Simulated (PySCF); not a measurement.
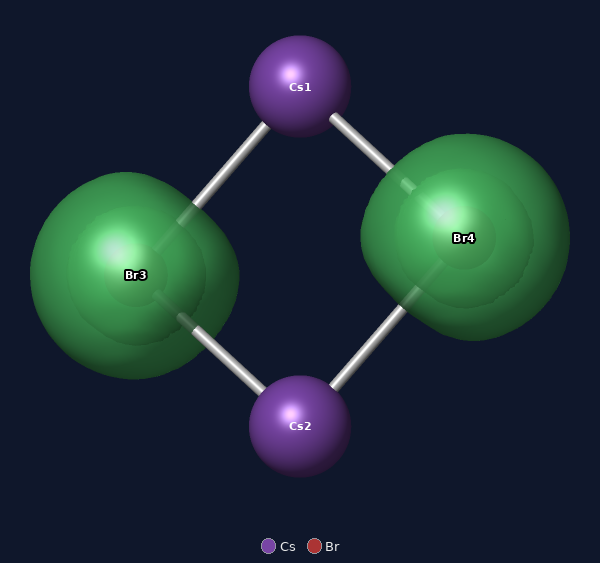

Figure. Br2Cs2 (Cs2(Br)2). Isosurface of the ELF at 0.75 (green), seen at a tilt. Core shells and regions of very low density are left out.

Core potentials replace the inner electrons of Cs.

Computed with PySCF, RKS PBE0, Cs def2-SVP with ECP46, Br def2-SVP; non-relativistic Hamiltonian with scalar-relativistic core potentials where named; density fitting.

```xyz
4

Cs    0.0000    0.0000    2.3580
Cs    0.0000    0.0000   -2.3580
Br    2.3786    0.0000    0.0000
Br   -2.3786    0.0000    0.0000
```

Question: What do the ELF domains correspond to?

Answer: At this value the surface marks out two regions wrapped around Br (the valence shell of each).

Values along some short contacts:
Cs–Br (3.35 Å): the ELF peaks at about 0.85 in the valence shell of Br, 1.0 Å from its nucleus, and drops to about 0.10 between the two atoms; a largely ionic contact.

Timing: the PySCF run behind this (4 atoms in its input) took 12 s (wall time) on 2 threads of Arm Neoverse V1. The host was shared, so the time is rough.
